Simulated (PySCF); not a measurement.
Run report: C$_{5}$H$_{11}$NO, spin–spin coupling calculation

The run: spin–spin coupling calculation of C$_{5}$H$_{11}$NO (n-isopropylacetamide), SMILES CC(=O)NC(C)C. Method and program: HF/pcSseg-1 indirect spin-spin coupling, non-relativistic, IEF-PCM methanol (PySCF 2.14.0).

The geometry comes from this level: GFN2-xTB. It belongs to a series of runs on one base structure; here: solvent methanol; HF/pcSseg-1; level_shift 0.3.

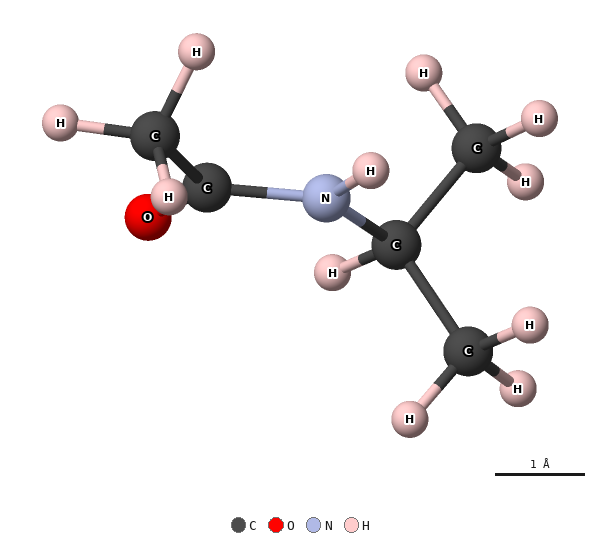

Fig. 1: The input geometry (ball-and-stick view, seen at a tilt). Bond lengths as drawn: C–C 1.52 to 1.53 Å, C–H 1.09 Å, C–N 1.35 to 1.45 Å, C–O 1.21 Å and H–N 1.01 Å.

### Results in brief

- outcome: converged
- total energy: −325.046557 hartree
- HOMO: −10.49 eV
- LUMO: 4.38 eV
- dipole moment: 5.34 D
- hardware: 1 CPU thread, shared host
- wall time: 21 s
- peak memory: 0.88 GiB

### Notes

Settings chosen away from the usual ones: solvent methanol; HF/pcSseg-1; level_shift 0.3.

### Input file
```
{"job": {"kind": "j", "xc": "HF", "basis": "pcSseg-1", "solvent": "methanol", "scf": {"level_shift": 0.3}}, "charge": 0, "multiplicity": 1}
C      2.722644     0.287628     0.668402
C      1.598777    -0.351306    -0.124995
O      1.769757    -1.233232    -0.938100
N      0.381415     0.166958     0.156688
C     -0.846431    -0.280657    -0.470239
C     -1.759607    -0.932864     0.566564
C     -1.537987     0.892052    -1.161392
H      2.513005     0.235610     1.734343
H      3.650400    -0.235042     0.456870
H      2.829224     1.331811     0.381202
H      0.298575     0.888228     0.855636
H     -0.542429    -1.024728    -1.213196
H     -2.656538    -1.316623     0.088319
H     -2.053515    -0.207775     1.323816
H     -1.245706    -1.758239     1.053454
H     -1.816209     1.651926    -0.433095
H     -0.876022     1.341010    -1.897493
H     -2.438114     0.551559    -1.665105
```

The first line tells a small driver script what to run in PySCF; the rest is the geometry in Å.

Launched with:
```bash
OMP_NUM_THREADS=1 python <driver script> task.json out
```

### The program's output
```
final grid: 137336 points
cycle   1  E = -324.8396525410  dE =  1.569e+00  |g| = 9.057e-01  |ddm| = 3.434e+00
cycle   2  E = -325.0169288840  dE = -1.773e-01  |g| = 3.788e-01  |ddm| = 7.311e-01
cycle   3  E = -325.0430566071  dE = -2.613e-02  |g| = 8.233e-02  |ddm| = 2.242e-01
cycle   4  E = -325.0459039964  dE = -2.847e-03  |g| = 2.887e-02  |ddm| = 1.122e-01
cycle   5  E = -325.0463876387  dE = -4.836e-04  |g| = 1.187e-02  |ddm| = 5.075e-02
cycle   6  E = -325.0465112377  dE = -1.236e-04  |g| = 5.867e-03  |ddm| = 2.990e-02
cycle   7  E = -325.0465461763  dE = -3.494e-05  |g| = 2.668e-03  |ddm| = 1.639e-02
cycle   8  E = -325.0465545565  dE = -8.380e-06  |g| = 1.195e-03  |ddm| = 7.916e-03
cycle   9  E = -325.0465564308  dE = -1.874e-06  |g| = 5.335e-04  |ddm| = 3.812e-03
cycle  10  E = -325.0465567443  dE = -3.134e-07  |g| = 2.234e-04  |ddm| = 1.543e-03
cycle  11  E = -325.0465567931  dE = -4.885e-08  |g| = 9.738e-05  |ddm| = 6.409e-04
cycle  12  E = -325.0465568007  dE = -7.542e-09  |g| = 3.513e-05  |ddm| = 2.596e-04
cycle  13  E = -325.0465568017  dE = -1.011e-09  |g| = 1.289e-05  |ddm| = 9.424e-05
cycle  14  E = -325.0465568018  dE = -1.377e-10  |g| = 4.700e-06  |ddm| = 3.514e-05
level shift removed, Fock matrix diagonalised once more
converged SCF energy = -325.0465568018

Indirect spin-spin couplings (Hz)
  i      j    bonds     total        FC       PSO       DSO        SD
  0 C    1 C    1     82.793    83.799    -1.279     0.273         -
  0 C    2 O    2     -3.115    -4.137     0.984     0.038         -
  0 C    3 N    2     -5.183    -5.391     0.196    -0.006     0.018
  0 C    4 C    3      2.305     2.325     0.051    -0.071         -
  0 C    5 C    4     -0.260    -0.254     0.038    -0.044         -
  0 C    6 C    4     -0.220    -0.215     0.039    -0.044         -
  0 C    7 H    1    169.920   168.090     1.173     0.657         -
  0 C    8 H    1    171.445   169.709     1.084     0.652         -
  0 C    9 H    1    169.160   167.305     1.200     0.656         -
  0 C   10 H    3      0.363     0.375    -0.170     0.158         -
  0 C   11 H    4     -0.646    -0.577     0.226    -0.295         -
  0 C   12 H    5      0.281     0.318     0.223    -0.260         -
  0 C   17 H    5      0.306     0.343     0.222    -0.259         -
  1 C    2 O    1    -21.161   -35.315    14.268    -0.115         -
  1 C    3 N    1    -33.398   -37.431     4.060    -0.139     0.112
  1 C    4 C    2     -2.561    -2.340    -0.227     0.006         -
  1 C    5 C    3      1.244     1.215     0.060    -0.031         -
  1 C    6 C    3      1.598     1.567     0.068    -0.038         -
  1 C    7 H    2    -12.633   -12.606    -0.097     0.071         -
  1 C    8 H    2    -12.527   -12.242    -0.334     0.048         -
  1 C    9 H    2    -13.264   -13.311    -0.040     0.086         -
  1 C   10 H    2      1.902     3.317    -1.049    -0.366         -
  1 C   11 H    3      3.494     3.904    -0.613     0.203         -
  1 C   13 H    4     -0.351    -0.333     0.185    -0.203         -
  1 C   14 H    4     -0.261    -0.273    -0.070     0.082         -
  1 C   15 H    4     -0.369    -0.349     0.194    -0.215         -
  1 C   16 H    4     -0.292    -0.300    -0.032     0.040         -
  2 O    3 N    2      6.024     7.675    -2.875    -0.013     1.238
  2 O    4 C    3     -0.399    -0.748     0.358    -0.009         -
  2 O    5 C    4     -0.362    -0.409     0.029     0.018         -
  2 O    6 C    4     -0.373    -0.415     0.021     0.021         -
  2 O    7 H    3     -3.969    -4.198    -0.039     0.268         -
  2 O    8 H    3     -0.992    -1.354     0.348     0.013         -
  2 O    9 H    3     -3.829    -3.978    -0.092     0.241         -
  2 O   10 H    3      2.221     0.593     1.187     0.441         -
  2 O   11 H    4      1.169     0.935     0.497    -0.263         -
  3 N    4 C    1    -30.353   -29.801     0.214    -0.125    -0.640
  3 N    5 C    2      1.157     0.985     0.140    -0.015     0.046
  3 N    6 C    2      1.086     0.922     0.136    -0.015     0.043
  3 N    7 H    3     -0.514    -0.559     0.054    -0.036     0.027
  3 N    8 H    3     -3.041    -3.069    -0.146     0.182    -0.008
  3 N    9 H    3     -0.729    -0.774     0.037    -0.014     0.021
  3 N   10 H    1   -107.917  -105.099    -2.110    -0.490    -0.218
  3 N   11 H    2      5.182     5.331    -0.104    -0.041    -0.004
  3 N   12 H    3     -6.068    -6.126    -0.096     0.158    -0.004
  3 N   13 H    3     -1.339    -1.304    -0.005    -0.044     0.015
  3 N   14 H    3     -1.152    -1.201     0.072    -0.058     0.035
  3 N   15 H    3     -1.422    -1.375    -0.012    -0.047     0.012
  3 N   16 H    3     -1.120    -1.167     0.069    -0.058     0.035
  3 N   17 H    3     -6.268    -6.320    -0.101     0.158    -0.004
  4 C    5 C    1     74.165    74.385    -0.447     0.227         -
  4 C    6 C    1     74.341    74.565    -0.452     0.227         -
  4 C    7 H    4     -0.476    -0.428     0.168    -0.217         -
  4 C    8 H    4      1.548     1.620     0.250    -0.322         -
  4 C    9 H    4     -0.692    -0.646     0.175    -0.221         -
  4 C   10 H    2     -1.102    -1.168     0.380    -0.314         -
  4 C   11 H    1    191.621   190.161     0.251     1.209         -
  4 C   12 H    2     -8.538    -8.574     0.074    -0.038         -
  4 C   13 H    2    -11.978   -11.977     0.043    -0.044         -
  4 C   14 H    2    -11.464   -11.446     0.018    -0.036         -
  4 C   15 H    2    -12.026   -12.024     0.044    -0.045         -
  4 C   16 H    2    -11.426   -11.404     0.021    -0.042         -
  4 C   17 H    2     -8.536    -8.570     0.073    -0.039         -
  5 C    6 C    2     -2.957    -2.775    -0.183     0.002         -
  5 C    7 H    5      0.196     0.203     0.048    -0.055         -
  5 C    9 H    5      0.288     0.319     0.176    -0.207         -
  5 C   10 H    3      0.426     0.414     0.049    -0.036         -
  5 C   11 H    2    -10.672   -10.591     0.012    -0.094         -
  5 C   12 H    1    164.354   162.498     1.198     0.658         -
  5 C   13 H    1    165.990   164.132     1.163     0.695         -
  5 C   14 H    1    166.563   164.741     1.138     0.685         -
  5 C   15 H    3      3.356     3.373    -0.025     0.009         -
  5 C   16 H    3      9.281     9.376     0.354    -0.449         -
  5 C   17 H    3      1.456     1.463    -0.014     0.006         -
  6 C    7 H    5      0.196     0.223     0.157    -0.184         -
  6 C    9 H    5      0.261     0.269     0.053    -0.061         -
  6 C   10 H    3      0.724     0.706     0.024    -0.006         -
  6 C   11 H    2    -10.934   -10.853     0.019    -0.100         -
  6 C   12 H    3      1.417     1.425    -0.008    -0.000         -
  6 C   13 H    3      3.399     3.413    -0.026     0.012         -
  6 C   14 H    3      9.230     9.325     0.354    -0.448         -
  6 C   15 H    1    165.815   163.951     1.169     0.694         -
  6 C   16 H    1    166.495   164.673     1.142     0.680         -
  6 C   17 H    1    164.555   162.701     1.197     0.658         -
  7 H    8 H    2    -27.047   -26.836     2.496    -2.708         -
  7 H    9 H    2    -31.580   -31.421     2.476    -2.636         -
  7 H   10 H    4     -0.297    -0.498    -1.273     1.474         -
  7 H   12 H    6     -0.156    -0.021     0.676    -0.812         -
  7 H   16 H    6     -0.160    -0.034     0.576    -0.702         -
  7 H   17 H    6     -0.159    -0.003     0.813    -0.969         -
  8 H    9 H    2    -28.239   -28.038     2.481    -2.681         -
  8 H   11 H    5     -0.381    -0.180     0.877    -1.077         -
  9 H   10 H    4     -0.568    -0.679    -0.823     0.935         -
  9 H   12 H    6     -0.171    -0.009     0.838    -0.999         -
  9 H   13 H    6     -0.161    -0.067     0.432    -0.525         -
  9 H   14 H    6     -0.188    -0.047     0.657    -0.798         -
 10 H   11 H    3     10.325    10.715     3.102    -3.492         -
 10 H   12 H    4     -0.962    -0.700     1.462    -1.725         -
 10 H   14 H    4     -0.461    -0.313     0.473    -0.621         -
 10 H   16 H    4     -0.442    -0.315     0.368    -0.494         -
 10 H   17 H    4     -0.936    -0.680     1.448    -1.704         -
 11 H   12 H    3      3.555     3.586     0.174    -0.205         -
 11 H   13 H    3     13.665    14.069     2.268    -2.672         -
 11 H   14 H    3      4.211     4.224     0.068    -0.081         -
 11 H   15 H    3     13.816    14.220     2.272    -2.676         -
 11 H   16 H    3      4.314     4.329     0.075    -0.090         -
 11 H   17 H    3      3.581     3.618     0.201    -0.238         -
 12 H   13 H    2    -26.494   -26.334     2.390    -2.551         -
 12 H   14 H    2    -26.317   -26.134     2.401    -2.585         -
 12 H   15 H    4     -0.665    -0.524     0.453    -0.594         -
 12 H   16 H    4     -0.536    -0.290     1.286    -1.532         -
 13 H   14 H    2    -25.736   -25.584     2.341    -2.493         -
 13 H   15 H    4     -0.481    -0.685    -1.116     1.321         -
 13 H   16 H    4     -0.903    -0.657     1.321    -1.568         -
 13 H   17 H    4     -0.661    -0.527     0.416    -0.549         -
 14 H   15 H    4     -0.917    -0.669     1.309    -1.556         -
 14 H   16 H    4      2.462     2.721     1.556    -1.815         -
 14 H   17 H    4     -0.491    -0.245     1.291    -1.536         -
 15 H   16 H    2    -25.773   -25.620     2.349    -2.502         -
 15 H   17 H    2    -26.637   -26.477     2.388    -2.549         -
 16 H   17 H    2    -26.296   -26.107     2.417    -2.606         -
```

Hardware: one thread of AMD EPYC 7R13. The machine was shared with other jobs.
